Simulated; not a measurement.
# Layer-resolved density of states of Rb/Nb(100)

The density of states of Rb/Nb(100), projected onto the atoms of each layer (r²SCAN, 5 × 5 k-points in the plane). Symbols along the top name the layers, the dashed line is the Fermi level. The brightest or darkest 1 % of values share one colour.

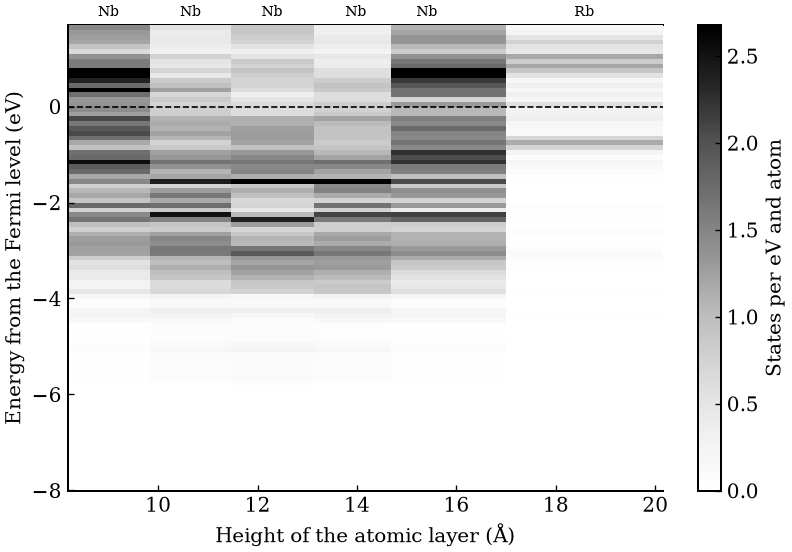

Within 1 eV of the Fermi level the Nb layer at 9.0 Å has the most states, 1.85 per eV and atom, and the Rb layer at 18.6 Å (one atom a cell, where full layers have four) the fewest, 0.48. There is one Rb atom to 43.6 Å² of surface. Rb sits on the upper face alone, in hollows; whether it would rather sit elsewhere isn't told here. The lower face is bare. Only some of the empty bands were computed, so the map stops below the last of them and may lack states near its top.

The run (relaxation of atoms and DOS, r2SCAN, RbNb20, 21 atoms, k-mesh 5×5×1, cutoff 500 eV) took 8.2 min on 4 threads of Arm Neoverse V2, shared host.
